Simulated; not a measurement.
# 1T-SnSe2 bilayer (AB) in a perpendicular field

Aim: how the 1T-SnSe2 bilayer (AB) screens a field along its normal, and what the field does to its bands. A positive field points along +c.

Program: an electronic-structure code. Level of theory: plane-wave DFT, PBE-D3(BJ), built-in PAW, in the first sound run; inputs show where later runs differ. Results are calculated unless marked as measured.

## (1) Starting point

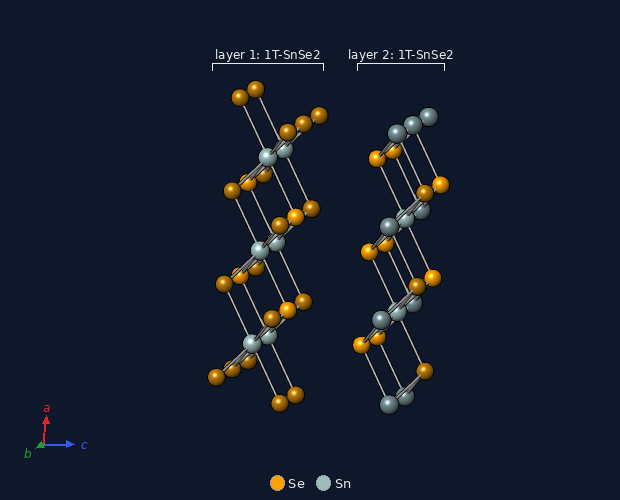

Start, viewed from the side, with the c axis across the page; selenium orange, tin teal. 2×1×1 cells are drawn. Some periodic images of atoms are drawn too.

The cell holds 6 atoms: 4 Se and 2 Sn. Its edges and angles: a = 3.870 Å, b = 3.870 Å, c = 45.621 Å, α = 90.0°, β = 90.0°, γ = 120.0°. Regions: layer 1: 1T-SnSe2, 3 atoms (2 Se and 1 Sn); layer 2: 1T-SnSe2, 3 atoms (2 Se and 1 Sn). Vacuum lies along c.

Structure file:

```cif
data_structure
_symmetry_space_group_name_H-M 'P 1'
_symmetry_Int_Tables_number 1
_cell_length_a 3.8700
_cell_length_b 3.8700
_cell_length_c 45.6210
_cell_angle_alpha 90.000
_cell_angle_beta 90.000
_cell_angle_gamma 120.000
_cell_volume 591.72
loop_
_atom_site_label
_atom_site_type_symbol
_atom_site_fract_x
_atom_site_fract_y
_atom_site_fract_z
_atom_site_occupancy
Se1 Se 0.66667 0.33333 0.41976 1
Sn2 Sn 0.00000 0.00000 0.44289 1
Se3 Se 0.33333 0.66667 0.46602 1
Se4 Se 0.00000 0.00000 0.53398 1
Sn5 Sn 0.33333 0.66667 0.55711 1
Se6 Se 0.66667 0.33333 0.58024 1
```

## (2) Relaxing the slab

The starting cell is a guess, so the in-plane lattice and the atoms are relaxed first, with the slab cut off from its images along the normal.

File input.yaml:

```yaml
crystal:
  lattice:
    - [3.87, 0.0, 0.0]
    - [-1.935, 3.3515183126, 0.0]
    - [0.0, 0.0, 45.6209780866]
  atoms:
    - { symbol: Se, position: [0.6666666667, 0.3333333333, 0.4197630301] }
    - { symbol: Sn, position: [0.0, 0.0, 0.4428937162] }
    - { symbol: Se, position: [0.3333333333, 0.6666666667, 0.4660244022] }
    - { symbol: Se, position: [0.0, 0.0, 0.5339755978] }
    - { symbol: Sn, position: [0.3333333333, 0.6666666667, 0.5571062838] }
    - { symbol: Se, position: [0.6666666667, 0.3333333333, 0.5802369699] }
  periodic: [true, true, false]
kpoints:
  mp_grid: { grid: [12, 12, 1] }
hamiltonian:
  xc: pbe
  dispersion: d3bj
scf:
  occupations: { method: fermi_dirac, width: 0.05 }
  convergence: { dr2_threshold: 1.0e-09 }
relax:
  f_tol: 0.004
  max_steps: 90
  cell: {}
output:
  write_potential: true
  write_density: true
  volumetric_format: npy
```

Run with:

```sh
$ dft run input.yaml --threads 4 --pin off --max-ram 6144MiB --backend cpu --events-out ev --progress --plain --runs-dir out
```

Numbers of over 12 decimals in the logs are rounded to 6 here.

The program printed:

```text
Warning: relax.cell: scf.convergence.dr2_threshold = 1e-9 eV is looser than the 1.99989145901e-10 eV advised for a relaxation that steers and ends on the stress (1e-10 eV for each atom of the cell: 6, times the square of relax.cell.stress_2d_tol = 0.05 N/m over 17.3 Å (the atoms' height at the walk's start and 5 Å past either face), 2.887e-2 GPa, over a crystal's default 0.05). What an SCF threshold leaves in a stress goes as its square root, and in the free energy as the threshold itself, and one threshold admits the most on a small cell: [figures from the program's tests cut] Set scf.convergence.dr2_threshold to 1.99989145901e-10 eV or tighter. [rest of the remark cut]
Engine: dft, x86_64-unknown-linux-gnu
Pseudopotentials: kind: paw
Pseudopotential: Se, paw, valence charge 16, recommended cutoff 420 eV (normal), Se.paw
Pseudopotential: Sn, paw, valence charge 14, recommended cutoff 420 eV (normal), Sn.paw
Functional definition: PBE
  parameter kappa = 0.804
  parameter beta = 0.066725
  exchange = pbe_x(kappa = kappa, mu = beta*pi^2/3)
  correlation = pbe_c(beta = beta)
Crystal: 6 atoms, lattice volume = 591.721 Å³
Basis set: ecut = 420 eV, 11673 PW (Γ), exchange–correlation on 54×54×640 points (8 copies of the dense FFT grid, shifted against one another)
Bands: 56, of which v1, the nominal top of the filled ones, is band 46 counted from 1 (45 counted from 0)
Symmetry: 12 space group operations
Space group: P-3m1 (ITA 164), of the structure as read, at distance tolerance 8.4e-5 Å
k-points: 19 of 144
Non-local potential: Se, projectors of the file, l = 0: 2, l = 1: 2, l = 2: 3, l = 3: 1
Non-local potential: Sn, projectors of the file, l = 0: 2, l = 1: 2, l = 2: 2, l = 3: 2
PAW form: soft (Blöchl's): semilocal exchange-correlation on the pseudo side does not see the compensation charge
PAW one-centre angular grid: Se, 590 points (default); XC on 64 Gauss nodes
PAW one-centre angular grid: Sn, 590 points (default); XC on 64 Gauss nodes
Initial density: superposition of atomic densities (neutral atoms: chi_scale 0, normalization atom), corrected by the library's trained network
Initial wavefunctions: pseudopotential atomic-orbital guess
Functional: x = pbe(κ = 0.804, μ = 0.219515), c = pbe(β = 0.066725)
SCF iter   1: F=—  HF=-33923.037991 eV  |F-HF|=—  |Δ(HF+E_count)|=         —  Δρ=1.96e-3  dr2=6.29e-2  ethr=1.77e-3  ⟨swp⟩=14.9  Hψ=6632  notcnv=0  defer=24
preconditioner: auto → Resta (q_TF=auto, 2.001 Å⁻¹)  ε∞=1.4  [insulator: Δε(μ)=0.462 eV  Ē_g=17.066 eV  σ=0.050 eV  W_gap=0.95  n_scr=94 (ndim 8)  ℏωp=11.0 eV  f_vac=0.760  D(μ)=0.03/eV (n_scr^D=0)  ε∞_Penn≈1.4  vacuum switching on, ρ_ref=2.1e-2 e/Å³]
SCF iter   2: F=—  HF=-33923.033534 eV  |F-HF|=—  |Δ(HF+E_count)|=   4.46e-3  Δρ=1.17e-3  dr2=6.62e-2  ethr=6.84e-5  ⟨swp⟩=4.7  Hψ=2616  notcnv=0  defer=80
SCF iter   3: F=—  HF=-33923.025242 eV  |F-HF|=—  |Δ(HF+E_count)|=   8.29e-3  Δρ=5.24e-4  dr2=8.98e-3  ethr=6.84e-5  ⟨swp⟩=3.5  Hψ=1425  notcnv=0  defer=80
SCF iter   4: F=—  HF=-33923.024460 eV  |F-HF|=—  |Δ(HF+E_count)|=   7.82e-4  Δρ=2.21e-4  dr2=5.93e-4  ethr=9.76e-6  ⟨swp⟩=3.0  Hψ=1383  notcnv=0  defer=80
SCF iter   5: F=—  HF=-33923.024527 eV  |F-HF|=—  |Δ(HF+E_count)|=   6.76e-5  Δρ=6.44e-5  dr2=1.19e-5  ethr=6.44e-7  ⟨swp⟩=3.4  Hψ=1935  notcnv=0  defer=80
SCF iter   6: F=—  HF=-33923.024536 eV  |F-HF|=—  |Δ(HF+E_count)|=   8.92e-6  Δρ=1.68e-5  dr2=1.15e-6  ethr=1.29e-8  ⟨swp⟩=3.2  Hψ=2162  notcnv=0  defer=80
SCF iter   7: F=—  HF=-33923.024589 eV  |F-HF|=—  |Δ(HF+E_count)|=   5.28e-5  Δρ=4.38e-6  dr2=1.08e-7  ethr=1.25e-9  ⟨swp⟩=3.0  Hψ=2371  notcnv=0  defer=80
SCF iter   8: F=—  HF=-33923.024589 eV  |F-HF|=—  |Δ(HF+E_count)|=   1.86e-9  Δρ=1.00e-6  dr2=6.16e-9  ethr=1.18e-10  ⟨swp⟩=3.4  Hψ=2182  notcnv=0  defer=80
SCF iter   9: F=-33923.024589 eV  HF=-33923.024589 eV  |F-HF|=5.06e-9  |Δ(HF+E_count)|=   5.14e-9  Δρ=3.11e-7  dr2=4.75e-10  ethr=1.09e-12  ⟨swp⟩=13.1  Hψ=8092  notcnv=0
SCF 1 converged in 9 iterations: F = -33923.024589 eV  dr2 = 4.75e-10
  greatest PAW one-centre occupation: 1.000 electrons in one spin orbital (limit 2), on the Se atom at site 3 (counted from 0), in its partial waves of l = 2
relax step   1: F+E_penalty+E_count = -33923.02458918 eV  Δ(F+E_penalty+E_count) = +0.000e0 eV  max|allowed force component| = 5.183e0 eV/Å  Δτ_max = 0.0000 Å  P = +35.750 N/m  Ω = 591.721 Å³  fix = [c, alpha, beta]  reactions: c +0.000 N/m  (9 SCF iters, accepted)
Crystal: 6 atoms, lattice volume = 608.489 Å³
Basis set: ecut = 420 eV, 12057 PW (Γ), exchange–correlation on 54×54×640 points (8 copies of the dense FFT grid, shifted against one another)
Initial density: handed on by an earlier stage of this run
Initial wavefunctions: those handed on with the density
iter 1 solved again at ethr=1.50e-4 eV; its pass at ethr=3.10e-3 eV (dr2=1.38e-1 eV) is discarded
SCF iter   1: F=—  HF=-33926.646374 eV  |F-HF|=—  |Δ(HF+E_count)|=         —  Δρ=4.67e-3  dr2=1.37e-1  ethr=1.50e-4  ⟨swp⟩=4.5  Hψ=6517  notcnv=0
preconditioner: auto → Resta (q_TF=auto, 1.991 Å⁻¹)  ε∞=1.4  [insulator: Δε(μ)=0.476 eV  Ē_g=16.542 eV  σ=0.050 eV  W_gap=0.96  n_scr=94 (ndim 8)  ℏωp=10.9 eV  f_vac=0.753  D(μ)=0.02/eV (n_scr^D=0)  ε∞_Penn≈1.4  vacuum switching on, ρ_ref=2.0e-2 e/Å³]
SCF iter   2: F=—  HF=-33926.617463 eV  |F-HF|=—  |Δ(HF+E_count)|=   2.89e-2  Δρ=2.23e-3  dr2=3.60e-2  ethr=1.49e-4  ⟨swp⟩=4.8  Hψ=2284  notcnv=0  defer=8
SCF iter   3: F=—  HF=-33926.621640 eV  |F-HF|=—  |Δ(HF+E_count)|=   4.18e-3  Δρ=1.42e-3  dr2=6.83e-2  ethr=3.91e-5  ⟨swp⟩=4.4  Hψ=2118  notcnv=0  defer=8
SCF iter   4: F=—  HF=-33926.613156 eV  |F-HF|=—  |Δ(HF+E_count)|=   8.48e-3  Δρ=6.11e-4  dr2=2.48e-3  ethr=3.91e-5  ⟨swp⟩=3.3  Hψ=1623  notcnv=0  defer=27
SCF iter   5: F=—  HF=-33926.613501 eV  |F-HF|=—  |Δ(HF+E_count)|=   3.44e-4  Δρ=1.76e-4  dr2=1.41e-4  ethr=2.70e-6  ⟨swp⟩=2.9  Hψ=1870  notcnv=0  defer=30
SCF iter   6: F=—  HF=-33926.613555 eV  |F-HF|=—  |Δ(HF+E_count)|=   5.45e-5  Δρ=5.22e-5  dr2=1.56e-5  ethr=1.53e-7  ⟨swp⟩=3.1  Hψ=1883  notcnv=0  defer=30
SCF iter   7: F=—  HF=-33926.613562 eV  |F-HF|=—  |Δ(HF+E_count)|=   6.81e-6  Δρ=1.04e-5  dr2=6.78e-7  ethr=1.69e-8  ⟨swp⟩=2.9  Hψ=1762  notcnv=0  defer=30
SCF iter   8: F=—  HF=-33926.613612 eV  |F-HF|=—  |Δ(HF+E_count)|=   5.01e-5  Δρ=3.34e-6  dr2=5.32e-8  ethr=7.36e-10  ⟨swp⟩=3.0  Hψ=2029  notcnv=0  defer=30
SCF iter   9: F=—  HF=-33926.613612 eV  |F-HF|=—  |Δ(HF+E_count)|=   2.76e-8  Δρ=1.05e-6  dr2=6.08e-9  ethr=5.79e-11  ⟨swp⟩=3.1  Hψ=2082  notcnv=0  defer=30
[...]
SCF iter   9: F=-33927.927326 eV  HF=-33927.927326 eV  |F-HF|=3.11e-9  |Δ(HF+E_count)|=   8.78e-9  Δρ=2.59e-7  dr2=3.13e-10  ethr=1.09e-12  ⟨swp⟩=11.9  Hψ=7393  notcnv=0
SCF 3 converged in 9 iterations: F = -33927.927326 eV  dr2 = 3.13e-10
relax step   3: F+E_penalty+E_count = -33927.92732609 eV  Δ(F+E_penalty+E_count) = -1.314e0 eV  max|allowed force component| = 1.281e0 eV/Å  Δτ_max = 0.1945 Å  P = +3.289 N/m  Ω = 607.175 Å³  energy of the carried Pulay correction = -1.589e-3 eV  fix = [c, alpha, beta]  reactions: c +0.000 N/m  (9 SCF iters, accepted)
[...]
relax step   4: F+E_penalty+E_count = -33928.29322125 eV  Δ(F+E_penalty+E_count) = -3.659e-1 eV  max|allowed force component| = 4.426e-1 eV/Å  Δτ_max = 0.1942 Å  P = -0.141 N/m  Ω = 603.488 Å³  energy of the carried Pulay correction = -1.214e-3 eV  fix = [c, alpha, beta]  reactions: c -0.000 N/m  (9 SCF iters, accepted)
[...]
relax step   5: F+E_penalty+E_count = -33928.44198452 eV  Δ(F+E_penalty+E_count) = -1.488e-1 eV  max|allowed force component| = 1.146e-1 eV/Å  Δτ_max = 0.2000 Å  P = -1.130 N/m  Ω = 595.854 Å³  energy of the carried Pulay correction = -4.290e-4 eV  fix = [c, alpha, beta]  reactions: c -0.000 N/m  (10 SCF iters, accepted)
[...]
relax step   6: F+E_penalty+E_count = -33928.49515402 eV  Δ(F+E_penalty+E_count) = -5.317e-2 eV  max|allowed force component| = 1.280e-1 eV/Å  Δτ_max = 0.1541 Å  P = -0.542 N/m  Ω = 584.194 Å³  energy of the carried Pulay correction = +7.891e-4 eV  fix = [c, alpha, beta]  reactions: c -0.000 N/m  (9 SCF iters, accepted)
[...]
relax step   7: F+E_penalty+E_count = -33928.50636747 eV  Δ(F+E_penalty+E_count) = -1.121e-2 eV  max|allowed force component| = 7.074e-2 eV/Å  Δτ_max = 0.1133 Å  P = -0.162 N/m  Ω = 581.755 Å³  energy of the carried Pulay correction = +1.047e-3 eV  fix = [c, alpha, beta]  reactions: c -0.000 N/m  (10 SCF iters, accepted)
[...]
relax step   8: F+E_penalty+E_count = -33928.50807222 eV  Δ(F+E_penalty+E_count) = -1.705e-3 eV  max|allowed force component| = 3.051e-3 eV/Å  Δτ_max = 0.0154 Å  P = +0.019 N/m  Ω = 578.922 Å³  energy of the carried Pulay correction = +1.348e-3 eV  fix = [c, alpha, beta]  reactions: c +0.000 N/m  (9 SCF iters, accepted)
Initial wavefunctions: pseudopotential atomic-orbital guess (no wavefunctions were taken with the density)
iter 1 solved again at ethr=3.77e-7 eV; its pass at ethr=3.10e-3 eV (dr2=3.47e-4 eV) is discarded
SCF iter   1: F=—  HF=-33928.507328 eV  |F-HF|=—  |Δ(HF+E_count)|=         —  Δρ=1.10e-5  dr2=1.37e-7  ethr=3.77e-7  ⟨swp⟩=5.8  Hψ=9693  notcnv=0
eigensolver tolerance schedule: the retry pair's looser diagonalisation over-reported the residual by 2526.17 of it (diagonalisation noise at 0.44 of the residual, at the tolerance the schedule requests for it); recorded, not acted on — ethr = c·dr2/N_el stays at c = 1.0e-1
preconditioner: auto → Resta (q_TF=auto, 2.008 Å⁻¹)  ε∞=1.8  [insulator: Δε(μ)=0.480 eV  Ē_g=9.715 eV  σ=0.050 eV  W_gap=0.98  n_scr=82 (ndim 8)  ℏωp=8.7 eV  f_vac=0.718  D(μ)=0.03/eV (n_scr^D=0)  ε∞_Penn≈1.8  vacuum switching on, ρ_ref=6.8e-3 e/Å³]
SCF iter   2: F=—  HF=-33928.507359 eV  |F-HF|=—  |Δ(HF+E_count)|=   3.09e-5  Δρ=5.61e-6  dr2=5.71e-8  ethr=1.49e-10  ⟨swp⟩=5.3  Hψ=3414  notcnv=0
SCF iter   3: F=—  HF=-33928.507359 eV  |F-HF|=—  |Δ(HF+E_count)|=   6.94e-8  Δρ=2.43e-6  dr2=2.39e-8  ethr=6.21e-11  ⟨swp⟩=2.6  Hψ=1599  notcnv=0
SCF iter   4: F=—  HF=-33928.507359 eV  |F-HF|=—  |Δ(HF+E_count)|=   1.41e-8  Δρ=1.01e-6  dr2=2.71e-8  ethr=2.60e-11  ⟨swp⟩=2.9  Hψ=1465  notcnv=0
SCF iter   5: F=—  HF=-33928.507359 eV  |F-HF|=—  |Δ(HF+E_count)|=   1.29e-9  Δρ=5.53e-7  dr2=3.19e-9  ethr=2.60e-11  ⟨swp⟩=2.2  Hψ=1303  notcnv=0
SCF iter   6: F=-33928.507359 eV  HF=-33928.507359 eV  |F-HF|=5.17e-10  |Δ(HF+E_count)|=  2.76e-10  Δρ=1.54e-7  dr2=1.68e-10  ethr=1.09e-12  ⟨swp⟩=12.5  Hψ=7823  notcnv=0
SCF 9 converged in 6 iterations: F = -33928.507359 eV  dr2 = 1.68e-10
relax step   9: F+E_penalty+E_count = -33928.50735909 eV  Δ(F+E_penalty+E_count) = +7.131e-4 eV  max|allowed force component| = 2.813e-3 eV/Å  Δτ_max = 0.0000 Å  P = -0.017 N/m  Ω = 578.922 Å³  fix = [c, alpha, beta]  reactions: c -0.000 N/m  stress off target by 1.75e-2 N/m on what of the cell is left free  SCF on the basis re-selected at this cell (its energy is not comparable with the rows above)  (6 SCF iters)
basis re-selected at this cell: Δ(F+E_penalty+E_count) = +7.131e-4 eV, ΔP = -0.037 N/m vs the last step (what re-selecting the basis moved, of the pressure what is left beyond the Pulay correction that the steps carried, after the strain that the cell walked since its last selection, with what the two solves' SCF thresholds leave and, on support functions, any second-order correction that the steps lacked; it is no m [...]
SCF converged after 6 iterations
Free energy (F): -33928.507359 eV
Harris-Foulkes:  -33928.507359 eV  (|F-HF|=5.17e-10)
Internal energy: -33928.506861 eV  (E = F + TS)
E sigma→0 (E₀):  -33928.507110 eV
Entropy (-TS):   -0.000498 eV (-0.083 meV/atom)
Fermi energy:    -5.665897 eV
--- Per-component energies (eV) ---
  E_band       = -2999.887630
  E_kinetic    = 848.267859
  E_local      = -462775.074693  (includes V_loc(G=0)·N_el)
  E_nonlocal   = -2444.808873
  E_hartree    = 230901.585676
  E_xc         = -1178.758038
  E_vxc        = -581.405787  (∫ρ·V_xc dr)
  E_paw        = -15927.617669  (= ΣΔE_a)
  E_vpaw       = 149.969239  (= ΣTr[D̂ρ^β])
  E_aug_tail   = -0.002442  (compensation charges beyond the density's cutoff)
  E_ewald      = 216649.702926
  E_disp       = -1.801607  (pairwise vdW)
  E_smearing   = -0.000498  (= −TS)
  E_closure    = 0.000000  (closes the sum)
  Σ components = -33928.507359   (vs F -33928.507359, Δ=0.00e0)
--- Forces (eV/Å), atoms counted from 1 ---
  atom   1  Se    -0.00000000    -0.00000000    -0.00087789
  atom   2  Sn     0.00000000    -0.00000000     0.00167076
  atom   3  Se     0.00000000     0.00000000    -0.00281297
  atom   4  Se     0.00000000    -0.00000000     0.00281297
  atom   5  Sn    -0.00000000     0.00000000    -0.00167076
  atom   6  Se    -0.00000000     0.00000000     0.00087789
  max |Σ_I F_I| component: 9.83e-18 eV/Å
--- 2D stress c σ (N/m, compression-positive) ---
       -0.017489      -0.000000      -0.000000
       -0.000000      -0.017489      -0.000000
       -0.000000      -0.000000      -0.000000
  P = ½ c Tr σ = -0.0175 N/m
--- Band table (eV; the first three rows and the last of 19) ---
  k-point 0: bands = [... 42 lower, -6.1097, -6.1097, -6.0303, -6.0303, -4.6432, -3.8311, -2.8567, -2.8287, ... 6 higher]
  k-point 1: bands = [... 42 lower, -6.4489, -6.3060, -6.0591, -5.9580, -4.1671, -3.6354, -2.4456, -2.3915, ... 6 higher]
  k-point 2: bands = [... 42 lower, -7.0733, -6.3762, -6.0808, -5.9437, -3.7733, -3.7031, -2.2287, -1.8561, ... 6 higher]
  k-point 18: bands = [... 42 lower, -7.0246, -6.9253, -6.9253, -6.7251, -4.1446, -4.1446, -1.2347, -0.7935, ... 6 higher]
  the weakly bound empty levels are not read free of the cell's end (no_gap_told)
--- Relaxed structure (8 steps of the walk, 8 accepted, 1 SCFs on fresh bases) ---
  F+E_penalty+E_count = -33928.50735909 eV   max|allowed force component| = 2.813e-3 eV/Å   (the final SCF, on the basis selected at the relaxed cell)
  cell:  # Å, volume = 578.9220 Å³
    - [3.827916, 0, 0]
    - [-1.913958, 3.315073, 0]
    - [0, 0, 45.6209780866]
  atoms:
    - { symbol: Se, position: [0.666667, 0.333333, 0.396748] }
    - { symbol: Sn, position: [-2.80285982327294e-18, -5.605719646545903e-18, 0.431766] }
    - { symbol: Se, position: [0.333333, 0.666667, 0.466766] }
    - { symbol: Se, position: [-1.8681538602867742e-19, -3.7363077205734265e-19, 0.533234] }
    - { symbol: Sn, position: [0.333333, 0.666667, 0.568234] }
    - { symbol: Se, position: [0.666667, 0.333333, 0.603252] }
```

It took 63 s on 4 threads of Intel Xeon 6975P-C (Granite Rapids), shared host; peak memory 1.4 GiB.

Step by step:

| step | energy less that of the first step (eV) | largest force component (eV/Å) | volume (Å³) |
| --- | --- | --- | --- |
| 1 | 0.0000 | 5.1834 | 591.72 |
| 2 | -3.5890 | 2.8313 | 608.49 |
| 3 | -4.9027 | 1.2807 | 607.17 |
| 4 | -5.2686 | 0.4426 | 603.49 |
| 5 | -5.4174 | 0.1146 | 595.85 |
| 6 | -5.4706 | 0.1280 | 584.19 |
| 7 | -5.4818 | 0.0707 | 581.76 |
| 8 | -5.4835 | 0.0031 | 578.92 |
| 9* | -5.4828 | 0.0028 | 578.92 |

Relaxation steps marked * repeat the geometry before them on a plane-wave basis chosen anew for their cell, so energy and pressure can jump there.

Forces are held to the 12 operations that the run works with; a distortion that breaks them can't arise in this run.

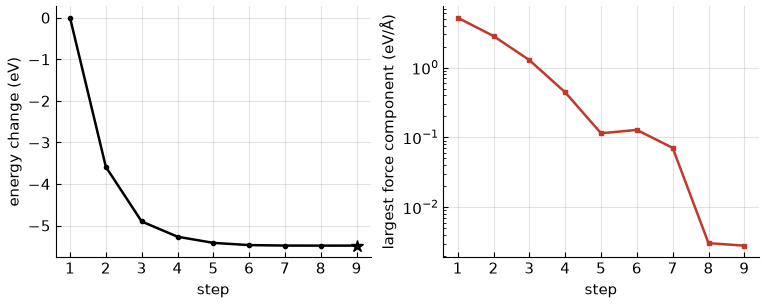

Energy and largest force along the relaxation. Stars mark steps on a basis chosen anew.

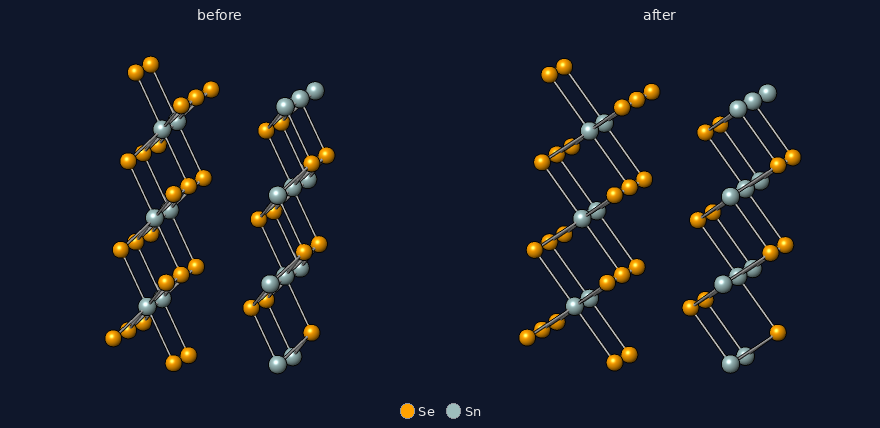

The structure before and after the relaxation, drawn at the same scale.

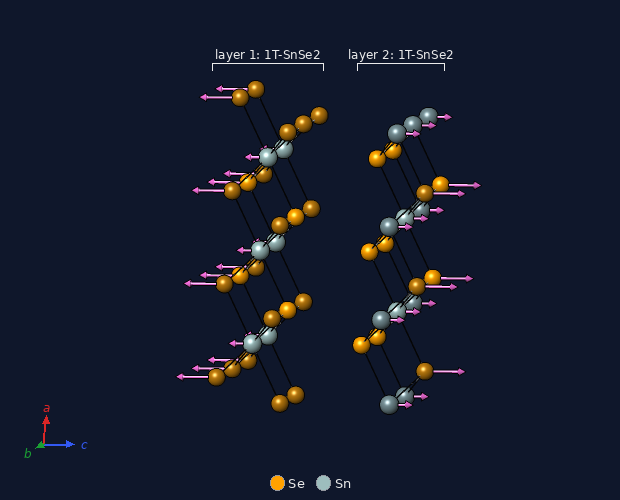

Displacements in the relaxation, exaggerated, measured against the changing cell; the longest in the cell stands for 1.05 Å. 2×1×1 cells are drawn. Some periodic images of atoms are drawn too.

| cell as run | before | after | change |
| --- | --- | --- | --- |
| a (Å) | 3.870 | 3.828 | -1.1 % |
| b (Å) | 3.870 | 3.828 | -1.1 % |

The atoms that moved most (Å, along periodic axes as changes of fractional coordinates times the final cell, across vacuum about the mean position):

| atom | dx | dy | dz | length |
| --- | --- | --- | --- | --- |
| Se1 | 0.000 | 0.000 | -1.050 | 1.050 |
| Se6 | 0.000 | 0.000 | 1.050 | 1.050 |
| Sn5 | 0.000 | 0.000 | 0.508 | 0.508 |
| Sn2 | 0.000 | 0.000 | -0.508 | 0.508 |
| Se4 | 0.000 | 0.000 | -0.034 | 0.034 |
| Se3 | 0.000 | 0.000 | 0.034 | 0.034 |

Final coordinates:

```xyz
6
Lattice="3.8279 0.0000 0.0000 -1.9140 3.3151 0.0000 0.0000 0.0000 45.6210" Properties=species:S:1:pos:R:3
Se    1.9140    1.1050   18.1000
Sn    0.0000    0.0000   19.6976
Se    0.0000    2.2100   21.2943
Se    0.0000    0.0000   24.3267
Sn    0.0000    2.2100   25.9234
Se    1.9140    1.1050   27.5210
```

This step gave:

| Item | Value |
| --- | --- |
| energy at zero smearing | -33928.5071 eV |

The lattice constant a goes from 3.870 to 3.828 Å.

[end of part 1 of 3]

[Logs are printed without paths, hosts, clocks, repeated set-up lines and the standing remarks that a program may print on its own settings, such as how far it seeks lower states.]

[Hosts, paths, dates, database ids (printed as entryN), source tags and the programs' standing remarks are cut or masked in the printed files.]

[Maps of the electrostatic potential energy from the program leave out the sawtooth potential of an applied field or a dipole correction, so their vacuum need not be flat; planar profiles and work functions include it.]
